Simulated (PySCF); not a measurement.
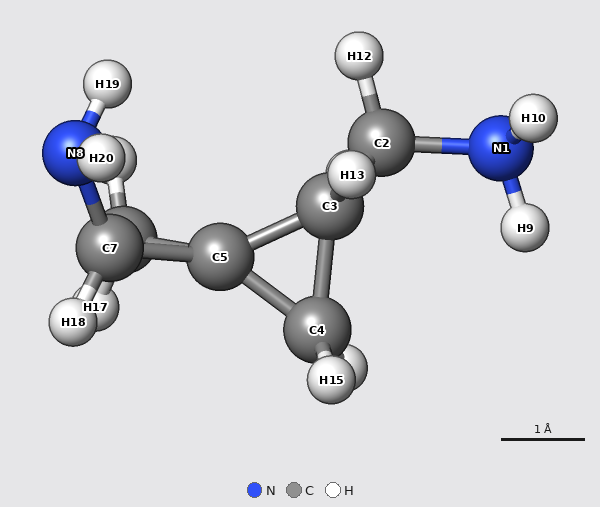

Figure 1. The structure as given in the input (ball-and-stick view, seen at a tilt; atoms are numbered from 1 in the order of the input). Bond lengths as drawn: C–C 1.48 to 1.52 Å, C–H 1.08 to 1.09 Å, C–N 1.43 to 1.45 Å and H–N 1.01 to 1.02 Å.

## C6H12N2 (charge +2): spin–spin coupling calculation

System: C6H12N2, charge +2.
Method: PBE0/cc-pVDZ indirect spin-spin coupling, non-relativistic, gas phase (PySCF 2.14.0).

The run did not end well. The geometry comes from this level: GFN2-xTB.

Input:
```
{"job": {"kind": "j", "xc": "PBE0", "basis": "cc-pVDZ", "scf": {"diis": false, "max_cycle": 68}}, "charge": 2, "multiplicity": 1}
N     -2.592975    -0.708012     1.537195
C     -1.171790    -0.744479     1.233120
C     -0.707574     0.320402     0.254051
C     -0.951617     0.120215    -1.230205
C      0.417438     0.051818    -0.670741
C      1.567181    -0.887777    -0.716608
C      1.776589     0.591221    -0.944875
N      2.516340     1.356245     0.017565
H     -3.131541    -0.817915     0.683697
H     -2.841270     0.190585     1.938853
H     -0.944608    -1.732945     0.824982
H     -0.631828    -0.635225     2.179392
H     -0.815314     1.334828     0.631597
H     -1.422012    -0.801870    -1.544393
H     -1.229563     0.975389    -1.830949
H      1.921302    -1.307870     0.214383
H      1.662587    -1.557392    -1.558795
H      1.995859     0.915983    -1.957015
H      2.332300     1.013404     0.954712
H      2.245348     2.334073    -0.019002
```

The first line tells a small driver script what to run in PySCF; the rest is the geometry in Å.

Launch command:
```bash
OMP_NUM_THREADS=1 python <driver script> task.json out
```

Log:
```
final grid: 153696 points
cycle   1  E = -343.9421602391  dE =  2.200e+00  |g| = 6.102e-01  |ddm| = 7.973e+00
cycle   2  E = -342.8048322048  dE =  1.137e+00  |g| = 1.873e+00  |ddm| = 3.786e+00
cycle   3  E = -321.2107118829  dE =  2.159e+01  |g| = 6.654e+00  |ddm| = 1.203e+01
cycle   4  E = -205.0079157981  dE =  1.162e+02  |g| = 1.484e+01  |ddm| = 4.351e+01
cycle   5  E = -95.9886367301  dE =  1.090e+02  |g| = 1.870e+01  |ddm| = 7.915e+01
cycle   6  E = -43.7305759360  dE =  5.226e+01  |g| = 1.597e+01  |ddm| = 1.146e+02
cycle   7  E = 80.6413916442  dE =  1.244e+02  |g| = 1.845e+01  |ddm| = 1.330e+02
cycle   8  E = -31.0283389378  dE = -1.117e+02  |g| = 1.620e+01  |ddm| = 1.326e+02
cycle   9  E = 79.6311681357  dE =  1.107e+02  |g| = 1.847e+01  |ddm| = 1.324e+02
cycle  10  E = -30.6480030628  dE = -1.103e+02  |g| = 1.626e+01  |ddm| = 1.324e+02
[... 48 cycles left out ...]
cycle  59  E = 79.5236830640  dE =  1.101e+02  |g| = 1.848e+01  |ddm| = 1.323e+02
cycle  60  E = -30.6010346512  dE = -1.101e+02  |g| = 1.627e+01  |ddm| = 1.323e+02
cycle  61  E = 79.5236830640  dE =  1.101e+02  |g| = 1.848e+01  |ddm| = 1.323e+02
cycle  62  E = -30.6010346512  dE = -1.101e+02  |g| = 1.627e+01  |ddm| = 1.323e+02
cycle  63  E = 79.5236830640  dE =  1.101e+02  |g| = 1.848e+01  |ddm| = 1.323e+02
cycle  64  E = -30.6010346512  dE = -1.101e+02  |g| = 1.627e+01  |ddm| = 1.323e+02
cycle  65  E = 79.5236830640  dE =  1.101e+02  |g| = 1.848e+01  |ddm| = 1.323e+02
cycle  66  E = -30.6010346512  dE = -1.101e+02  |g| = 1.627e+01  |ddm| = 1.323e+02
cycle  67  E = 79.5236830640  dE =  1.101e+02  |g| = 1.848e+01  |ddm| = 1.323e+02
cycle  68  E = -30.6010346512  dE = -1.101e+02  |g| = 1.627e+01  |ddm| = 1.323e+02
SCF not converged, last energy = -30.6010346512
```

Outcome:

- outcome: not converged
- total energy: −30.601035 hartree
- HOMO: −154.16 eV
- LUMO: −150.97 eV
- hardware: 1 CPU thread, shared host
- wall time: 4.2 min
- peak memory: 1 GiB

Diagnosis:

Some settings of this run were drawn to be unusual or wrong. The run did not converge. At least one of its steps failed, so the values that rest on that step are not results.
